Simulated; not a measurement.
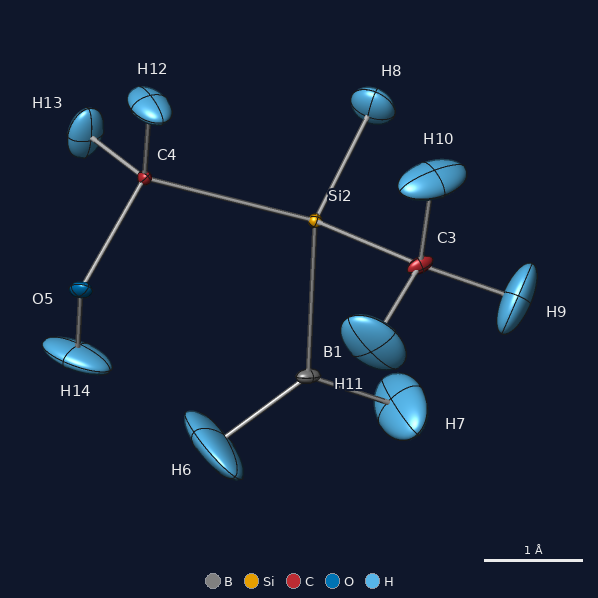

Displacement ellipsoids at the 50 % level, from the internal vibrations of the free molecule (harmonic, no overall translation or rotation; no half-axis is drawn under 0.075 Å). Vibrations computed with RKS PBE0-D4/def2-TZVP. Temperature: 100 K.

Question. Which atom has the largest mean-square displacement?

Answer. H6, with U_eq = 0.0672 Å².

Question. Does H6 move more along its bond or across it?

Answer. Across it: the root-mean-square amplitude is 0.106 Å along the bond and up to 0.391 Å across, since bending and torsion are softer than stretching.

List U_eq and the three principal root-mean-square amplitudes for each kind of atom.

| atom | U_eq (Å²) | rms amplitudes (Å) |
| --- | --- | --- |
| B1 | 0.0048 | 0.043, 0.066, 0.091 |
| Si2 | 0.0012 | 0.030, 0.032, 0.043 |
| C3 | 0.0047 | 0.039, 0.060, 0.095 |
| C4 | 0.0026 | 0.035, 0.044, 0.068 |
| O5 | 0.0051 | 0.027, 0.073, 0.096 |
| H6 | 0.0672 | 0.097, 0.198, 0.391 |
| H7 | 0.0526 | 0.106, 0.188, 0.334 |
| H8 | 0.0205 | 0.094, 0.155, 0.168 |
| H9 | 0.0334 | 0.097, 0.162, 0.254 |
| H10 | 0.0324 | 0.093, 0.150, 0.257 |
| H11 | 0.0371 | 0.092, 0.189, 0.259 |
| H12 | 0.0224 | 0.084, 0.133, 0.206 |
| H13 | 0.0223 | 0.084, 0.130, 0.207 |
| H14 | 0.0349 | 0.083, 0.171, 0.262 |

The PBE0-D4/def2-TZVP vibrational analysis behind this (14 atoms in its input) took 2.5 min of wall time on 4 threads of AMD EPYC 9B14. The command was `dft run in.yaml --threads 4 --pin off --events-out ev --progress --plain --max-ram 10444MiB`. The host was shared, and the program was a development build.
